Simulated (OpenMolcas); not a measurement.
**A workflow on CH2 (SMILES [CH2])**

Wanted: a single-point energy (UHF/6-31G), then a single-point energy (CASSCF(2,2)/6-31G), then the energy (CASPT2(2,2)/6-31G), then the energy (SC-NEVPT2(2,2)/6-31G), then a single-point energy (MRCI(2,2)/6-31G) of CH2. 

Program for the calculation: OpenMolcas 26.06.

2 further runs of the same task are left out: 2 set aside as unsound or not needed.

## Step 1: The structure to begin with

The species is CH2 (3 atoms), meant as a triplet with charge 0. SMILES: `[CH2]`. The C1–H2 distance was set to 1.858 Å, away from the relaxed value. At this shape a bond of the SMILES string is far longer than usual.

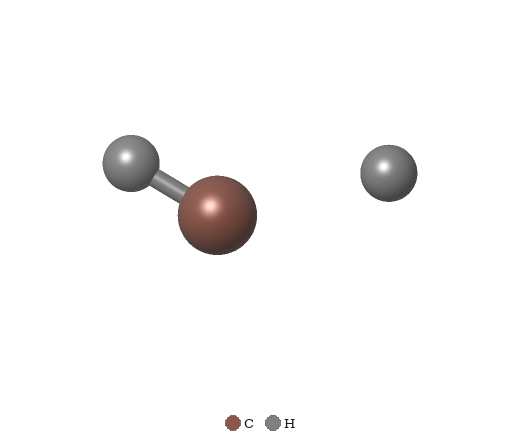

The structure, seen from a chosen angle (carbon brown, hydrogen grey).

## Step 2: The energy at UHF/6-31G (run 1)

step1.inp

```
* CH2 Hartree-Fock
>>> EXPORT MOLCAS_PRINT=2

&GATEWAY
 BasLib=$CurrDir
 BasisSet
 C.6-31G....
 C1 -0.129200 -0.909603 -0.166714 angstrom
 End of Basis
 BasisSet
 H.6-31G....
 H2 0.548430 0.731710 0.380840 angstrom
 H3 -1.000050 -1.228933 -0.683454 angstrom
 End of Basis

&SEWARD

&SCF
 UHF
 Spin=3
 Scramble=0.25
 PrOrbitals=1 1
```

The basis set 6-31G is read from a file made from the Basis Set Exchange's data (not shown).

Run with:

```
$ export MOLCAS_MEM=1860
$ pymolcas step1.inp > step1.log
```

The program printed:

```text
--- Start Module: gateway ---
[...]
--- Stop Module: gateway /rc=_RC_ALL_IS_WELL_ ---
--- Start Module: seward ---
[...]
      Basis functions           13
--- Stop Module: seward /rc=_RC_ALL_IS_WELL_ ---
--- Start Module: scf ---
[...]
       Convergence after  28 Iterations
[...]
::    Total SCF energy                                -38.7709519334
[...]
      Total spin, S                                     1.0031516823
[...]
      Total electronic charge=    8.000000
      Total            charge=   -0.000000
[...]
      Dipole Moment (debye):
      Origin of the operator (angstrom)=   -0.1431   -0.8145   -0.1645
                   X= -7.7056E-01               Y= -2.1266E-01               Z= -4.4994E-01           Total=  9.1729E-01
      Quadrupole Moment (debye*angstrom):
[...]
--- Stop Module: scf /rc=_RC_ALL_IS_WELL_ ---
[...]
```

It took 2.1 s on 1 thread of Arm Neoverse V1, shared host; peak memory 0.37 GiB.

## Step 3: A single-point energy at CASSCF(2,2)/6-31G (run 2)

step2.inp

```
>>> EXPORT MOLCAS_PRINT=2

&GATEWAY
  BasLib=$CurrDir
  BasisSet
  C.6-31G....
  C1 -0.129200 -0.909603 -0.166714 angstrom
  End of Basis
  BasisSet
  H.6-31G....
  H2 0.548430 0.731710 0.380840 angstrom
  H3 -1.000050 -1.228933 -0.683454 angstrom
  End of Basis

&SEWARD

&RASSCF
  FileOrb=$CurrDir/step1.UnaOrb
  Spin=3
  Nactel=2 0 0
  Inactive=3
  Ras2=2
  OrbListing=Nothing
```

The basis set 6-31G is read from a file made from the Basis Set Exchange's data (not shown).

Run with:

```
$ export MOLCAS_MEM=1860
$ pymolcas step2.inp > step2.log
```

The program printed:

```text
--- Start Module: gateway ---
[...]
--- Stop Module: gateway /rc=_RC_ALL_IS_WELL_ ---
--- Start Module: seward ---
[...]
      Basis functions           13
--- Stop Module: seward /rc=_RC_ALL_IS_WELL_ ---
--- Start Module: rasscf ---
[...]
      Number of active orbitals                  2
[...]
      Spin quantum number                      1.0
[...]
      Active orbitals                            2
[...]
      Number of CSFs                             1
[...]
      Number of root(s) required                 1
[...]
      Convergence after  9 iterations
[...]
      printout of CI-coefficients larger than  0.05 for root  1
      energy=     -38.768779
      conf/sym  11     Coeff  Weight
             1  uu   1.00000 1.00000
      Natural orbitals and occupation numbers for root  1
      sym 1:   1.000000   1.000000
      ************************************************************************************************************************
      *                                                    Final results                                                     *
[...]
::    RASSCF root number  1 Total energy:    -38.76877864
[...]
      Total electronic charge=    8.000000
      Total            charge=   -0.000000
[...]
      Dipole Moment (debye):
      Origin of the operator (angstrom)=   -0.1431   -0.8145   -0.1645
                   X= -7.2379E-01               Y= -2.1820E-01               Z= -4.2455E-01           Total=  8.6702E-01
      Quadrupole Moment (debye*angstrom):
[...]
--- Stop Module: rasscf /rc=_RC_ALL_IS_WELL_ ---
[...]
```

It took 1.8 s on 1 thread of Arm Neoverse V1, shared host; peak memory 0.37 GiB.

## Step 4: A single-point energy at CASPT2(2,2)/6-31G (run 3)

step3.input

```
&GATEWAY
BASLIB = $CurrDir
BASISSET
C.6-31G....
C1 -0.129200 -0.909603 -0.166714 angstrom
End of Basis
BASISSET
H.6-31G....
H2 0.548430 0.731710 0.380840 angstrom
H3 -1.000050 -1.228933 -0.683454 angstrom
End of Basis
&SEWARD
&RASSCF
FILEORB = $CurrDir/step2.RasOrb
SPIN = 3
NACTEL = 2 0 0
INACTIVE = 3
RAS2 = 2
ORBLISTING = Nothing
&CASPT2
IMAGINARY = 0.1
FROZEN = 1
```

The basis set 6-31G is read from a file made from the Basis Set Exchange's data (not shown).

Run with:

```
$ export MOLCAS_MEM=1860
$ pymolcas step3.input > step3.log
```

The program printed:

```text
--- Start Module: gateway ---
[...]
--- Stop Module: gateway /rc=_RC_ALL_IS_WELL_ ---
[...]
      Basis functions           13
[...]
--- Start Module: rasscf ---
[...]
      Number of active orbitals                  2
[...]
      Spin quantum number                      1.0
[...]
      Active orbitals                            2
[...]
      Number of CSFs                             1
[...]
      Number of root(s) required                 1
[...]
      Convergence after  4 iterations
[...]
      printout of CI-coefficients larger than  0.05 for root  1
      energy=     -38.768779
      conf/sym  11     Coeff  Weight
             1  uu   1.00000 1.00000
      Natural orbitals and occupation numbers for root  1
      sym 1:   1.000000   1.000000
      ************************************************************************************************************************
      *                                                    Final results                                                     *
[...]
::    RASSCF root number  1 Total energy:    -38.76877864
[...]
      Total electronic charge=    8.000000
      Total            charge=   -0.000000
[...]
      Dipole Moment (debye):
      Origin of the operator (angstrom)=   -0.1431   -0.8145   -0.1645
                   X= -7.2380E-01               Y= -2.1820E-01               Z= -4.2455E-01           Total=  8.6703E-01
      Quadrupole Moment (debye*angstrom):
[...]
--- Stop Module: rasscf /rc=_RC_ALL_IS_WELL_ ---
--- Start Module: caspt2 ---
[...]
 ###    WARNING: User changed nr of frozen orbitals.                         ###
 ###############################################################################
[...]
      E2 (Variational):          -0.0703291363
      Total energy:             -38.8391077811
[...]
      Reference weight:           0.96099
[...]
::    CASPT2 Root  1     Total energy:    -38.83910778
[...]
--- Stop Module: caspt2 /rc=_RC_ALL_IS_WELL_ ---
[...]
```

Run time: 1.7 s. Hardware: 1 thread of Arm Neoverse V1, shared host; peak memory 0.37 GiB.

## Step 5: A single-point energy at SC-NEVPT2(2,2)/6-31G (run 4)

step4.input

```
* CH2 NEVPT2

&GATEWAY
 BasLib=$CurrDir
 BasisSet
 C.6-31G....
 C1 -0.129200 -0.909603 -0.166714 angstrom
 End of Basis
 BasisSet
 H.6-31G....
 H2 0.548430 0.731710 0.380840 angstrom
 H3 -1.000050 -1.228933 -0.683454 angstrom
 End of Basis

&SEWARD

&RASSCF
 FileOrb=$CurrDir/step2.RasOrb
 Spin=3
 Nactel=2 0 0
 Inactive=3
 Ras2=2
 OrbListing=Nothing

&CASPT2
 SC-NEVPT2
 Frozen=1
```

The basis set 6-31G is read from a file made from the Basis Set Exchange's data (not shown).

Run with:

```
$ export MOLCAS_MEM=1860
$ pymolcas step4.input > step4.log
```

The program printed:

```text
--- Start Module: gateway ---

                                              &GATEWAY

                       available to each process: 1.9 GB of memory, 1 thread

 Basis Set     1 Label: C.6-31G....
 Basis set is read from library:.
 basistype.tbl is not found

 Basis Set     2 Label: H.6-31G....
 Basis set is read from library:.
 basistype.tbl is not found

++    Symmetry information:
      ---------------------

                    Character Table for C1

                             E
                    a        1  x, y, xy, Rz, z, xz, Ry, yz, Rx, I
--

++    Basis set information:
      ----------------------

      Basis set label: C.6-31G.........

      Electronic valence basis set:
      ------------------
      Associated Effective Charge   6.000000 au
      Associated Actual Charge      6.000000 au
      Nuclear Model: Point charge

      Shell  nPrim  nBasis  Cartesian Spherical Contaminant
         s      10       3        X
         p       4       2        X

      Basis set label: H.6-31G.........

[... 91 lines left out ...]
      Nuclear repulsion energy =    4.89386885
[... 76 lines left out ...]
      Convergence after  4 iterations
[... 10 lines left out ...]
      printout of CI-coefficients larger than  0.05 for root  1
[... 1 line left out ...]
      conf/sym  11     Coeff  Weight
[... 6 lines left out ...]
      *                                                    Final results                                                     *
[... 6 lines left out ...]
      RASSCF energy for state  1                    -38.76877864
[... 12 lines left out ...]
::    RASSCF root number  1 Total energy:    -38.76877864
[... 29 lines left out ...]
      Dipole Moment (debye):
[... 28 lines left out ...]
      Spin density orbitals for root   1 are written to the SPDORB.1 file
[... 56 lines left out ...]
      Imaginary shift                            0.00
[... 13 lines left out ...]
********************************************************************************
 Multi-State initialization phase begins for group   1
--------------------------------------------------------------------------------
********************************************************************************
 Compute H0 matrices for state    1
--------------------------------------------------------------------------------
--------------------------------------------------------------------------------
 H0 matrices have been computed.

********************************************************************************
  NEVPT2 EQUATION SOLUTION
--------------------------------------------------------------------------------
 ###############################################################################
 ###    Location: AixRd                                                      ###
 ###    File: LUCIEX                                                         ###
 ###    Premature abort while reading buffer from disk                       ###
 ###    End of file reached                                                  ###
 ###############################################################################
 ###############################################################################

--- Stop Module: caspt2 /rc=-6 ---

.########################.
.# Non-zero return code #.
.########################.

    Timing: Wall=1.51 User=1.11 System=0.39
```

Wall time 1.8 s (1 thread of Arm Neoverse V1, shared host); peak memory 0.37 GiB.

The job broke off with an error.

## Step 6: The energy at MRCI(2,2)/6-31G (run 5)

step5.input

```
&gateway
baslib=$CurrDir
basisset
C.6-31G....
C1 -0.129200 -0.909603 -0.166714 angstrom
End of Basis
basisset
H.6-31G....
H2 0.548430 0.731710 0.380840 angstrom
H3 -1.000050 -1.228933 -0.683454 angstrom
End of Basis
&seward
&rasscf
fileorb=$CurrDir/step2.RasOrb
spin=3
nactel=2 0 0
inactive=3
ras2=2
orblisting=Nothing
&motra
lumorb
frozen=1
&guga
electrons=6
spin=3
inactive=2
active=2
ciall=1
&mrci
sdci
```

The basis set 6-31G is read from a file made from the Basis Set Exchange's data (not shown).

Run with:

```
$ export MOLCAS_MEM=1860
$ pymolcas step5.input > step5.log
```

The program printed:

```text
--- Start Module: gateway ---
[...]
--- Stop Module: gateway /rc=_RC_ALL_IS_WELL_ ---
[...]
      Basis functions           13
[...]
      Number of active orbitals                  2
[...]
      Spin quantum number                      1.0
[...]
      Active orbitals                            2
[...]
      Number of CSFs                             1
[...]
      Number of root(s) required                 1
[...]
      Convergence after  4 iterations
[...]
      printout of CI-coefficients larger than  0.05 for root  1
      energy=     -38.768779
      conf/sym  11     Coeff  Weight
             1  uu   1.00000 1.00000
      Natural orbitals and occupation numbers for root  1
      sym 1:   1.000000   1.000000
      ************************************************************************************************************************
      *                                                    Final results                                                     *
[...]
::    RASSCF root number  1 Total energy:    -38.76877864
[...]
      Dipole Moment (debye):
      Origin of the operator (angstrom)=   -0.1431   -0.8145   -0.1645
                   X= -7.2380E-01               Y= -2.1820E-01               Z= -4.2455E-01           Total=  8.6703E-01
      Quadrupole Moment (debye*angstrom):
[...]
      *** WARNING: Default frozen orbitals is overwritten by user input.
      *** Default values:   1
[...]
--- Start Module: guga ---
[...]
--- Stop Module: guga /rc=_RC_ALL_IS_WELL_ ---
--- Start Module: mrci ---
[...]
       (But an ACPF correction will be computed)
       USE THE DEFAULT ACPF G-VALUE GFAC=  0.33333333333333331
[...]
                      CI ENERGY:   -38.86545844
[...]
                ACPF CORRECTION:    -0.00744202
[...]
      Total electronic charge=    8.000000
      Total            charge=   -0.000000
[...]
     ACPF CORRECTION:     -0.00744202
[...]
  CI State   1     Total energy:    -38.86545844     QDav:     -0.01160988     QACPF:     -0.00744202
[...]
--- Stop Module: mrci /rc=_RC_ALL_IS_WELL_ ---
[...]
```

Run time: 1.8 s. Hardware: 1 thread of Arm Neoverse V1, shared host; peak memory 0.37 GiB.

## Step 7: Outcome

```
                                                quantity                value
                          run 1, UHF/6-31G: total energy         -38.77095 Eh
                         run 1, UHF/6-31G: dipole moment               0.92 D
    run 1, UHF/6-31G: HOMO energy (highest over α and β)            -10.76 eV
     run 1, UHF/6-31G: LUMO energy (lowest over α and β)              1.71 eV
                                  run 1, UHF/6-31G: ⟨S²⟩                2.009
                  run 2, CASSCF(2,2)/6-31G: total energy         -38.76878 Eh
run 2, CASSCF(2,2)/6-31G: dipole moment (CASSCF density)               0.87 D
                  run 3, CASPT2(2,2)/6-31G: total energy         -38.83911 Eh
run 3, CASPT2(2,2)/6-31G: dipole moment (CASSCF density)               0.87 D
                    run 5, MRCI(2,2)/6-31G: total energy         -38.86546 Eh
  run 5, MRCI(2,2)/6-31G: dipole moment (CASSCF density)               0.87 D
                             run 4, SC-NEVPT2(2,2)/6-31G  no result (crashed)
```

**Reading.** The run (run 1, UHF/6-31G) may have ended on a state above the lowest. Mulliken charges (run 3, CASPT2(2,2)/6-31G) of the CASSCF density run from -0.19 on C1 to +0.16 on H3. 1 of the 5 runs did not end normally.
